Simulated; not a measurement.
## H-type WSSe bilayer (3R stacking) in a perpendicular field

Aim: how the H-type WSSe bilayer (3R stacking) screens a field along its normal, and what the field does to its bands. A positive field points along +c.

Main program and level: unnamed code; plane-wave DFT, PBE-D4, built-in PAW (set soft_1); PAW set soft_1, in the first sound run; inputs show where later runs differ.

### 1. The starting structure

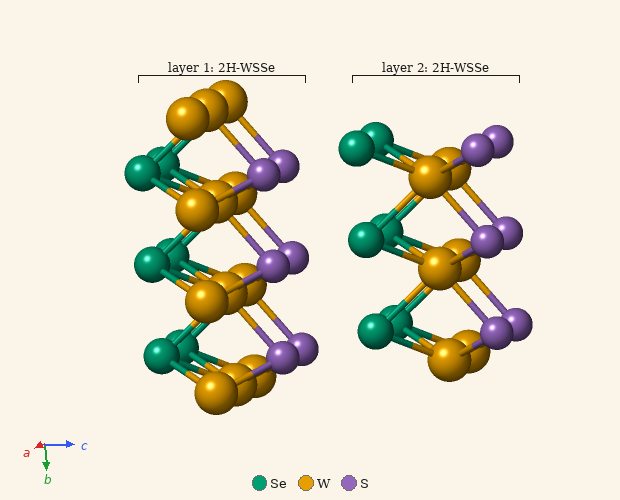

Start, viewed from the side, with the c axis across the page; selenium teal, tungsten orange, sulfur purple. 2×3×1 cells are drawn. Bonds to atoms that aren't drawn are left out. Some periodic images of atoms are drawn too.

The cell holds 6 atoms: 2 Se, 2 W and 2 S. Cell: a = 3.250 Å, b = 3.250 Å, c = 51.560 Å, α = 90.0°, β = 90.0°, γ = 120.0°. Regions: layer 1: 2H-WSSe, 3 atoms (1 Se, 1 W and 1 S); layer 2: 2H-WSSe, 3 atoms (1 Se, 1 W and 1 S). Vacuum lies along c.

### 2. Relaxation

The starting cell is a guess, so the in-plane lattice and the atoms are relaxed first, with the slab cut off from its images along the normal.

File input.yaml:

```yaml
crystal:
  lattice:
    - [3.25, 0.0, 0.0]
    - [-1.625, 2.8145825623, 0.0]
    - [0.0, 0.0, 51.5596256159]
  atoms:
    - { symbol: Se, position: [0.3333333333, 0.6666666667, 0.400507175] }
    - { symbol: W, position: [0.0, 0.0, 0.4375656275] }
    - { symbol: S, position: [0.3333333333, 0.6666666667, 0.4704225936] }
    - { symbol: Se, position: [0.6666666667, 0.3333333333, 0.5295774064] }
    - { symbol: W, position: [0.3333333333, 0.6666666667, 0.5666358588] }
    - { symbol: S, position: [0.6666666667, 0.3333333333, 0.599492825] }
  periodic: [true, true, false]
kpoints:
  mp_grid: { grid: [12, 12, 1] }
hamiltonian:
  xc: pbe
  dispersion: d4
  pseudopotentials: { kind: paw, paw: { folder: soft_1 } }
scf:
  occupations: { method: fermi_dirac, width: 0.05 }
  convergence: { dr2_threshold: 1.0e-09 }
relax:
  f_tol: 0.004
  max_steps: 90
  cell: {}
output:
  write_potential: true
  write_density: true
  volumetric_format: npy
```

Launch:

```bash
> dft run input.yaml --threads 4 --pin off --max-ram 6144MiB --backend cpu --events-out ev --progress --plain --runs-dir out
```

Numbers of over 12 decimals in the logs are rounded to 6 here.

What it wrote:

```text
Warning: relax.cell: scf.convergence.dr2_threshold = 1e-9 eV is looser than the 1.46180155347e-10 eV advised for a relaxation that steers and ends on the stress (1e-10 eV for each atom of the cell: 6, times the square of relax.cell.stress_2d_tol = 0.05 N/m over 20.3 Å (the atoms' height at the walk's start and 5 Å past either face), 2.468e-2 GPa, over a crystal's default 0.05). What an SCF threshold leaves in a stress goes as its square root, and in the free energy as the threshold itself, and one threshold admits the most on a small cell: [figures from the program's tests cut] Set scf.convergence.dr2_threshold to 1.46180155347e-10 eV or tighter. [rest of the remark cut]
Engine: dft, aarch64-unknown-linux-gnu
Pseudopotentials: kind: paw
Pseudopotential: Se, paw, valence charge 16, recommended cutoff 420 eV (normal), soft_1/Se.paw
Pseudopotential: W, paw, valence charge 14, recommended cutoff 420 eV (normal), soft_1/W.paw
Pseudopotential: S, paw, valence charge 6, recommended cutoff 420 eV (normal), soft_1/S.paw
Functional definition: PBE
  parameter kappa = 0.804
  parameter beta = 0.066725
  exchange = pbe_x(kappa = kappa, mu = beta*pi^2/3)
  correlation = pbe_c(beta = beta)
Crystal: 6 atoms, lattice volume = 471.636 Å³
Basis set: ecut = 420 eV, 9425 PW (Γ), exchange–correlation on 48×48×720 points (8 copies of the dense FFT grid, shifted against one another)
Bands: 44, of which v1, the nominal top of the filled ones, is band 36 counted from 1 (35 counted from 0)
Symmetry: 6 space group operations
Space group: P3m1 (ITA 156), of the structure as read, at distance tolerance 7.8e-5 Å
k-points: 19 of 144 (time reversal used)
Non-local potential: Se, projectors of the file, l = 0: 2, l = 1: 2, l = 2: 3, l = 3: 1
Non-local potential: W, projectors of the file, l = 0: 3, l = 1: 2, l = 2: 2, l = 3: 1
Non-local potential: S, projectors of the file, l = 0: 2, l = 1: 2, l = 2: 1
PAW form: soft (Blöchl's): semilocal exchange-correlation on the pseudo side does not see the compensation charge
PAW one-centre angular grid: Se, 590 points (default); XC on 64 Gauss nodes
PAW one-centre angular grid: W, 590 points (default); XC on 64 Gauss nodes
PAW one-centre angular grid: S, 110 points (default); XC on 64 Gauss nodes
Initial density: superposition of atomic densities (neutral atoms: chi_scale 0, normalization atom)
Initial wavefunctions: pseudopotential atomic-orbital guess
Functional: x = pbe(κ = 0.804, μ = 0.219515), c = pbe(β = 0.066725)
SCF iter   1: F=—  HF=-33520.345810 eV  |F-HF|=—  |Δ(HF+E_count)|=         —  Δρ=2.02e-2  dr2=3.30e0  ethr=3.10e-3  ⟨swp⟩=17.6  Hψ=5676  notcnv=0
preconditioner: auto → Resta (q_TF=auto, 1.995 Å⁻¹)  ε∞=2.6  [insulator: Δε(μ)=1.140 eV  Ē_g=8.072 eV  σ=0.050 eV  W_gap=1.00  n_scr=32 (ndim 8)  ℏωp=10.3 eV  f_vac=0.727  D(μ)=0.00/eV (n_scr^D=0)  ε∞_Penn≈2.6  vacuum switching on, ρ_ref=4.7e-3 e/Å³]
SCF iter   2: F=—  HF=-33520.034471 eV  |F-HF|=—  |Δ(HF+E_count)|=   3.11e-1  Δρ=1.30e-2  dr2=3.00e1  ethr=3.10e-3  ⟨swp⟩=4.1  Hψ=1670  notcnv=0  defer=39  recentre
preconditioner: auto → LDOS  [metal: Δε(μ)=0.044 eV  Ē_g=7.709 eV  σ=0.050 eV  W_gap=0.22  n_scr=32 (ndim 8)  ℏωp=10.3 eV  f_vac=0.727  D(μ)=5.75/eV (n_scr^D=24)  β→1.0]
SCF iter   3: F=—  HF=-33519.810313 eV  |F-HF|=—  |Δ(HF+E_count)|=   2.24e-1  Δρ=1.24e-2  dr2=1.12e0  ethr=3.10e-3  ⟨swp⟩=3.9  Hψ=1429  notcnv=0  defer=28
SCF iter   4: F=—  HF=-33519.701219 eV  |F-HF|=—  |Δ(HF+E_count)|=   1.09e-1  Δρ=5.05e-3  dr2=1.49e0  ethr=1.55e-3  ⟨swp⟩=4.1  Hψ=1659  notcnv=0  defer=40
SCF iter   5: F=—  HF=-33519.635534 eV  |F-HF|=—  |Δ(HF+E_count)|=   6.57e-2  Δρ=3.77e-3  dr2=6.49e-1  ethr=1.55e-3  ⟨swp⟩=4.5  Hψ=1725  notcnv=0  defer=41
SCF iter   6: F=—  HF=-33519.595290 eV  |F-HF|=—  |Δ(HF+E_count)|=   4.02e-2  Δρ=2.25e-3  dr2=8.95e-2  ethr=9.01e-4  ⟨swp⟩=3.0  Hψ=1366  notcnv=0  defer=27
SCF iter   7: F=—  HF=-33519.585817 eV  |F-HF|=—  |Δ(HF+E_count)|=   9.47e-3  Δρ=6.31e-4  dr2=6.15e-3  ethr=1.24e-4  ⟨swp⟩=2.9  Hψ=1381  notcnv=0  defer=27
SCF iter   8: F=—  HF=-33519.586148 eV  |F-HF|=—  |Δ(HF+E_count)|=   3.31e-4  Δρ=2.76e-4  dr2=4.49e-3  ethr=8.55e-6  ⟨swp⟩=3.1  Hψ=1376  notcnv=0  defer=27
SCF iter   9: F=—  HF=-33519.586052 eV  |F-HF|=—  |Δ(HF+E_count)|=   9.57e-5  Δρ=1.41e-4  dr2=2.26e-3  ethr=6.24e-6  ⟨swp⟩=1.3  Hψ=873  notcnv=0  defer=27
SCF iter  10: F=—  HF=-33519.585911 eV  |F-HF|=—  |Δ(HF+E_count)|=   1.41e-4  Δρ=1.75e-4  dr2=9.98e-4  ethr=3.13e-6  ⟨swp⟩=2.9  Hψ=1181  notcnv=0  defer=27
SCF iter  11: F=—  HF=-33519.585818 eV  |F-HF|=—  |Δ(HF+E_count)|=   9.33e-5  Δρ=1.11e-4  dr2=1.35e-4  ethr=1.39e-6  ⟨swp⟩=2.8  Hψ=1159  notcnv=0  defer=27
SCF iter  12: F=—  HF=-33519.585794 eV  |F-HF|=—  |Δ(HF+E_count)|=   2.37e-5  Δρ=4.66e-5  dr2=2.48e-5  ethr=1.88e-7  ⟨swp⟩=2.9  Hψ=1369  notcnv=0  defer=27
SCF iter  13: F=—  HF=-33519.585794 eV  |F-HF|=—  |Δ(HF+E_count)|=   1.77e-7  Δρ=1.23e-5  dr2=1.28e-6  ethr=3.45e-8  ⟨swp⟩=3.2  Hψ=1533  notcnv=0  defer=27
SCF iter  14: F=—  HF=-33519.585682 eV  |F-HF|=—  |Δ(HF+E_count)|=   1.12e-4  Δρ=4.36e-6  dr2=3.91e-7  ethr=1.77e-9  ⟨swp⟩=3.5  Hψ=1646  notcnv=0  defer=27
SCF iter  15: F=—  HF=-33519.585682 eV  |F-HF|=—  |Δ(HF+E_count)|=   8.22e-8  Δρ=3.97e-6  dr2=9.52e-7  ethr=5.43e-10  ⟨swp⟩=2.8  Hψ=1265  notcnv=0  defer=27  recentre
SCF iter  16: F=—  HF=-33519.585682 eV  |F-HF|=—  |Δ(HF+E_count)|=   6.49e-8  Δρ=1.28e-6  dr2=1.39e-8  ethr=5.43e-10  ⟨swp⟩=2.9  Hψ=1204  notcnv=0  defer=27
SCF iter  17: F=-33519.585682 eV  HF=-33519.585682 eV  |F-HF|=1.09e-8  |Δ(HF+E_count)|=   7.77e-9  Δρ=3.90e-7  dr2=8.31e-10  ethr=1.39e-12  ⟨swp⟩=12.0  Hψ=7796  notcnv=0
SCF 1 converged in 17 iterations: F = -33519.585682 eV  dr2 = 8.31e-10
  greatest PAW one-centre occupation: 1.000 electrons in one spin orbital (limit 2), on the Se atom at site 3 (counted from 0), in its partial waves of l = 2
relax step   1: F+E_penalty+E_count = -33519.58568233 eV  Δ(F+E_penalty+E_count) = +0.000e0 eV  max|allowed force component| = 2.711e0 eV/Å  Δτ_max = 0.0000 Å  P = -13.431 N/m  Ω = 471.636 Å³  fix = [c, alpha, beta]  reactions: c +0.000 N/m  (17 SCF iters, accepted)
Crystal: 6 atoms, lattice volume = 464.963 Å³
Basis set: ecut = 420 eV, 9233 PW (Γ), exchange–correlation on 48×48×720 points (8 copies of the dense FFT grid, shifted against one another)
Initial density: handed on by an earlier stage of this run
Initial wavefunctions: those handed on with the density
iter 1 solved again at ethr=6.91e-4 eV; its pass at ethr=3.10e-3 eV (dr2=4.98e-1 eV) is discarded
[...]
SCF iter   8: F=—  HF=-33520.666152 eV  |F-HF|=—  |Δ(HF+E_count)|=   2.42e-5  Δρ=3.48e-5  dr2=3.97e-6  ethr=2.47e-7  ⟨swp⟩=2.9  Hψ=1339  notcnv=0  defer=36
SCF iter   9: F=—  HF=-33520.665992 eV  |F-HF|=—  |Δ(HF+E_count)|=   1.59e-4  Δρ=1.20e-5  dr2=2.23e-6  ethr=5.51e-9  ⟨swp⟩=4.1  Hψ=1915  notcnv=0  defer=36
SCF iter  10: F=—  HF=-33520.665992 eV  |F-HF|=—  |Δ(HF+E_count)|=   6.62e-8  Δρ=5.55e-6  dr2=1.43e-7  ethr=3.09e-9  ⟨swp⟩=2.6  Hψ=1184  notcnv=0  defer=36
SCF iter  11: F=—  HF=-33520.665992 eV  |F-HF|=—  |Δ(HF+E_count)|=   9.37e-8  Δρ=2.38e-6  dr2=2.60e-8  ethr=1.98e-10  ⟨swp⟩=3.8  Hψ=1851  notcnv=0  defer=36
SCF iter  12: F=—  HF=-33520.665993 eV  |F-HF|=—  |Δ(HF+E_count)|=   4.91e-8  Δρ=8.54e-7  dr2=1.38e-8  ethr=3.61e-11  ⟨swp⟩=3.4  Hψ=1725  notcnv=0  defer=36
SCF iter  13: F=—  HF=-33520.665993 eV  |F-HF|=—  |Δ(HF+E_count)|=   5.38e-9  Δρ=5.73e-7  dr2=1.86e-8  ethr=1.91e-11  ⟨swp⟩=2.9  Hψ=1224  notcnv=0  defer=36
SCF iter  14: F=—  HF=-33520.665993 eV  |F-HF|=—  |Δ(HF+E_count)|=   1.54e-9  Δρ=1.99e-7  dr2=1.53e-9  ethr=1.91e-11  ⟨swp⟩=2.4  Hψ=1003  notcnv=0  defer=36
SCF iter  15: F=-33520.665993 eV  HF=-33520.665993 eV  |F-HF|=4.37e-10  |Δ(HF+E_count)|=  1.46e-11  Δρ=7.45e-8  dr2=4.44e-11  ethr=1.39e-12  ⟨swp⟩=12.7  Hψ=6026  notcnv=0
SCF 3 converged in 15 iterations: F = -33520.665993 eV  dr2 = 4.44e-11
relax step   3: F+E_penalty+E_count = -33520.66599253 eV  Δ(F+E_penalty+E_count) = -5.631e-2 eV  max|allowed force component| = 6.409e-2 eV/Å  Δτ_max = 0.1942 Å  P = +0.195 N/m  Ω = 461.133 Å³  energy of the carried Pulay correction = +5.491e-4 eV  fix = [c, alpha, beta]  reactions: c +0.000 N/m  (15 SCF iters, accepted)
[...]
relax step   4: F+E_penalty+E_count = -33520.66598811 eV  Δ(F+E_penalty+E_count) = +4.413e-6 eV  max|allowed force component| = 3.403e-2 eV/Å  Δτ_max = 0.0921 Å  P = +0.018 N/m  Ω = 463.060 Å³  energy of the carried Pulay correction = +4.474e-4 eV  fix = [c, alpha, beta]  reactions: c +0.000 N/m  (13 SCF iters, accepted)
[...]
relax step   5: F+E_penalty+E_count = -33520.66810999 eV  Δ(F+E_penalty+E_count) = -2.122e-3 eV  max|allowed force component| = 7.180e-3 eV/Å  Δτ_max = 0.0425 Å  P = -0.057 N/m  Ω = 462.899 Å³  energy of the carried Pulay correction = +4.559e-4 eV  fix = [c, alpha, beta]  reactions: c -0.000 N/m  (12 SCF iters, accepted)
[...]
relax step   6: F+E_penalty+E_count = -33520.66814718 eV  Δ(F+E_penalty+E_count) = -3.719e-5 eV  max|allowed force component| = 3.913e-3 eV/Å  Δτ_max = 0.0030 Å  P = +0.018 N/m  Ω = 462.588 Å³  energy of the carried Pulay correction = +4.723e-4 eV  fix = [c, alpha, beta]  reactions: c +0.000 N/m  (9 SCF iters, accepted)
Initial wavefunctions: pseudopotential atomic-orbital guess (no wavefunctions were taken with the density)
iter 1 solved again at ethr=5.92e-7 eV; its pass at ethr=3.10e-3 eV (dr2=4.27e-4 eV) is discarded
SCF iter   1: F=—  HF=-33520.667695 eV  |F-HF|=—  |Δ(HF+E_count)|=         —  Δρ=1.60e-5  dr2=2.12e-7  ethr=5.92e-7  ⟨swp⟩=6.2  Hψ=9486  notcnv=0
eigensolver tolerance schedule: the retry pair's looser diagonalisation over-reported the residual by 2014.98 of it (diagonalisation noise at 0.63 of the residual, at the tolerance the schedule requests for it); recorded, not acted on — ethr = c·dr2/N_el stays at c = 1.0e-1
SCF iter   2: F=—  HF=-33520.667586 eV  |F-HF|=—  |Δ(HF+E_count)|=   1.09e-4  Δρ=8.35e-6  dr2=8.63e-8  ethr=2.94e-10  ⟨swp⟩=5.4  Hψ=2909  notcnv=0
SCF iter   3: F=—  HF=-33520.667586 eV  |F-HF|=—  |Δ(HF+E_count)|=   4.89e-8  Δρ=3.68e-6  dr2=5.34e-8  ethr=1.20e-10  ⟨swp⟩=3.3  Hψ=1483  notcnv=0
SCF iter   4: F=—  HF=-33520.667586 eV  |F-HF|=—  |Δ(HF+E_count)|=   5.09e-9  Δρ=9.65e-7  dr2=1.19e-8  ethr=7.42e-11  ⟨swp⟩=3.0  Hψ=1367  notcnv=0
SCF iter   5: F=—  HF=-33520.667586 eV  |F-HF|=—  |Δ(HF+E_count)|=  7.28e-11  Δρ=4.01e-7  dr2=4.10e-9  ethr=1.65e-11  ⟨swp⟩=3.2  Hψ=1452  notcnv=0
SCF iter   6: F=-33520.667586 eV  HF=-33520.667586 eV  |F-HF|=2.33e-10  |Δ(HF+E_count)|=  8.80e-10  Δρ=2.25e-7  dr2=2.44e-10  ethr=1.39e-12  ⟨swp⟩=14.6  Hψ=7238  notcnv=0
SCF 7 converged in 6 iterations: F = -33520.667586 eV  dr2 = 2.44e-10
relax step   7: F+E_penalty+E_count = -33520.66758632 eV  Δ(F+E_penalty+E_count) = +5.609e-4 eV  max|allowed force component| = 3.775e-3 eV/Å  Δτ_max = 0.0000 Å  P = +0.027 N/m  Ω = 462.588 Å³  fix = [c, alpha, beta]  reactions: c +0.000 N/m  stress off target by 2.67e-2 N/m on what of the cell is left free  SCF on the basis re-selected at this cell (its energy is not comparable with the rows above)  (6 SCF iters)
basis re-selected at this cell: Δ(F+E_penalty+E_count) = +5.609e-4 eV, ΔP = +0.008 N/m vs the last step (what re-selecting the basis moved, of the pressure what is left beyond the Pulay correction that the steps carried, after the strain that the cell walked since its last selection, with what the two solves' SCF thresholds leave and, on support functions, any second-order correction that the steps lacked; it is no m [...]
SCF converged after 6 iterations
Free energy (F): -33520.667586 eV
Harris-Foulkes:  -33520.667586 eV  (|F-HF|=2.33e-10)
Internal energy: -33520.667585 eV  (E = F + TS)
E sigma→0 (E₀):  -33520.667586 eV
Entropy (-TS):   -0.000001 eV (-0.000 meV/atom)
Fermi energy:    -4.484487 eV
--- Per-component energies (eV) ---
  E_band       = -2284.931691
  E_kinetic    = 1279.510992
  E_local      = -479004.706633  (includes V_loc(G=0)·N_el)
  E_nonlocal   = -690.190910
  E_hartree    = 238830.180216
  E_xc         = -885.026099
  E_vxc        = -811.217080  (∫ρ·V_xc dr)
  E_paw        = -22632.061755  (= ΣΔE_a)
  E_vpaw       = -718.691563  (= ΣTr[D̂ρ^β])
  E_aug_tail   = -0.000428  (compensation charges beyond the density's cutoff)
  E_ewald      = 229584.135043
  E_disp       = -2.508011  (pairwise vdW)
  E_smearing   = -0.000001  (= −TS)
  E_closure    = 0.000000  (closes the sum)
  Σ components = -33520.667586   (vs F -33520.667586, Δ=0.00e0)
--- Forces (eV/Å), atoms counted from 1 ---
  atom   1  Se    -0.00000000     0.00000000     0.00195663
  atom   2  W     -0.00000000    -0.00000000    -0.00208473
  atom   3  S      0.00000000    -0.00000000    -0.00088800
  atom   4  Se    -0.00000000     0.00000000     0.00377510
  atom   5  W      0.00000000    -0.00000000    -0.00239815
  atom   6  S      0.00000000     0.00000000    -0.00035754
  max |Σ_I F_I| component: 3.31e-6 eV/Å
--- 2D stress c σ (N/m, compression-positive) ---
        0.026674       0.000000       0.000000
        0.000000       0.026674       0.000000
        0.000000       0.000000       0.000000
  P = ½ c Tr σ = 0.0267 N/m
--- Band table (eV; the first three rows and the last of 19) ---
  k-point 0: bands = [... 32 lower, -6.3297, -6.3297, -5.6560, -4.9783, -2.7365, -2.7365, -2.4637, -2.4637, ... 4 higher]
  k-point 1: bands = [... 32 lower, -6.4851, -6.4066, -5.6509, -5.1141, -2.8958, -2.7853, -2.6900, -2.4459, ... 4 higher]
  k-point 2: bands = [... 32 lower, -6.7544, -6.5762, -5.9076, -5.4839, -3.4729, -2.9527, -2.9293, -2.5367, ... 4 higher]
  k-point 18: bands = [... 32 lower, -7.9514, -7.5325, -5.6786, -5.1183, -3.8671, -3.2879, -2.6734, -2.1215, ... 4 higher]
  the weakly bound empty levels are not read free of the cell's end (no_gap_told)
--- Relaxed structure (6 steps of the walk, 6 accepted, 1 SCFs on fresh bases) ---
  F+E_penalty+E_count = -33520.66758632 eV   max|allowed force component| = 3.775e-3 eV/Å   (the final SCF, on the basis selected at the relaxed cell)
  cell:  # Å, volume = 462.5877 Å³
    - [3.218673, 0.0, 0]
    - [-1.609336, 2.787453, 0]
    - [0, 0, 51.5596256159]
  atoms:
    - { symbol: Se, position: [0.333333, 0.666667, 0.408211] }
    - { symbol: W, position: [-1.8503717076816675e-17, -3.3923481307901133e-17, 0.441548] }
    - { symbol: S, position: [0.333333, 0.666667, 0.471407] }
    - { symbol: Se, position: [0.666667, 0.333333, 0.528837] }
    - { symbol: W, position: [0.333333, 0.666667, 0.562141] }
    - { symbol: S, position: [0.666667, 0.333333, 0.592058] }
```

Run time: 74 s. Hardware: 4 threads of Arm Neoverse V2, shared host; peak memory 0.97 GiB.

Step by step:

| step | energy less that of the first step (eV) | largest force component (eV/Å) | volume (Å³) |
| --- | --- | --- | --- |
| 1 | 0.0000 | 2.7106 | 471.64 |
| 2 | -1.0240 | 0.9150 | 464.96 |
| 3 | -1.0803 | 0.0641 | 461.13 |
| 4 | -1.0803 | 0.0340 | 463.06 |
| 5 | -1.0824 | 0.0072 | 462.90 |
| 6 | -1.0825 | 0.0039 | 462.59 |
| 7* | -1.0819 | 0.0038 | 462.59 |

Relaxation steps marked * repeat the geometry before them on a plane-wave basis chosen anew for their cell, so energy and pressure can jump there.

Forces are held to the 6 operations that the run works with; a distortion that breaks them can't arise in this run.

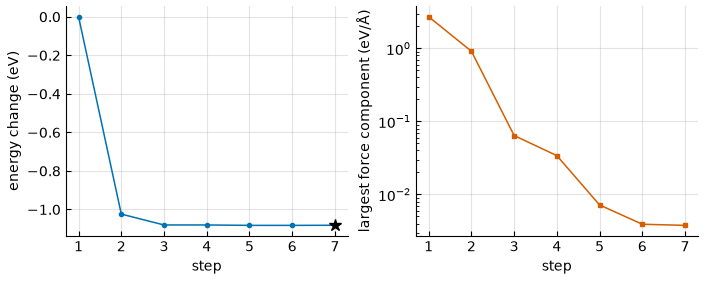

Energy and largest force along the relaxation. Stars mark steps on a basis chosen anew.

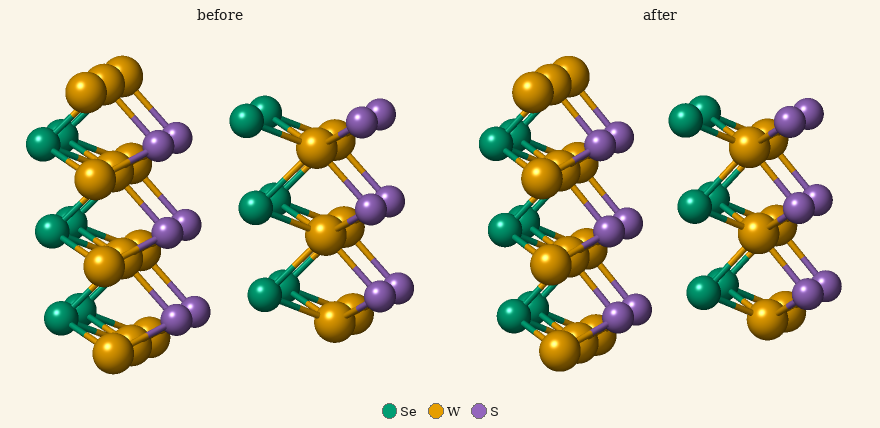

The structure before and after the relaxation, drawn at the same scale. Bonds to atoms that aren't drawn are left out.

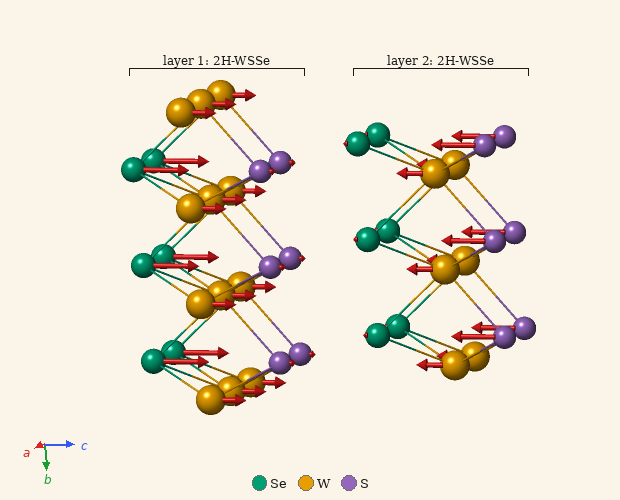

Displacements in the relaxation, exaggerated, measured against the changing cell; the longest in the cell stands for 0.40 Å. Bonds to atoms that aren't drawn are left out. 2×3×1 cells are drawn. Some periodic images of atoms are drawn too.

| cell as run | before | after | change |
| --- | --- | --- | --- |
| a (Å) | 3.250 | 3.219 | -1.0 % |
| b (Å) | 3.250 | 3.219 | -1.0 % |

The atoms that moved most (Å, along periodic axes as changes of fractional coordinates times the final cell, across vacuum about the mean position):

| atom | dx | dy | dz | length |
| --- | --- | --- | --- | --- |
| Se1 | 0.000 | 0.000 | 0.397 | 0.397 |
| S6 | 0.000 | 0.000 | -0.383 | 0.383 |
| W5 | 0.000 | 0.000 | -0.232 | 0.232 |
| W2 | 0.000 | 0.000 | 0.205 | 0.205 |
| S3 | 0.000 | 0.000 | 0.051 | 0.051 |
| Se4 | 0.000 | 0.000 | -0.038 | 0.038 |

Final coordinates:

```xyz
6
Lattice="3.2187 0.0000 0.0000 -1.6093 2.7875 0.0000 0.0000 0.0000 51.5596" Properties=species:S:1:pos:R:3
Se    0.0000    1.8583   21.0472
W     0.0000    0.0000   22.7660
S     0.0000    1.8583   24.3056
Se    1.6093    0.9292   27.2666
W     0.0000    1.8583   28.9838
S     1.6093    0.9292   30.5263
```

The lattice constant a goes from 3.250 to 3.219 Å.

(Part 1 of 4 ends here.)

[Logs are printed without paths, hosts, clocks, repeated set-up lines and the standing remarks that a program may print on its own settings, such as how far it seeks lower states.]

[Hosts, paths, dates, database ids (printed as entryN), source tags and the programs' standing remarks are cut or masked in the printed files.]

[Maps of the electrostatic potential energy from the program leave out the sawtooth potential of an applied field or a dipole correction, so their vacuum need not be flat; planar profiles and work functions include it.]
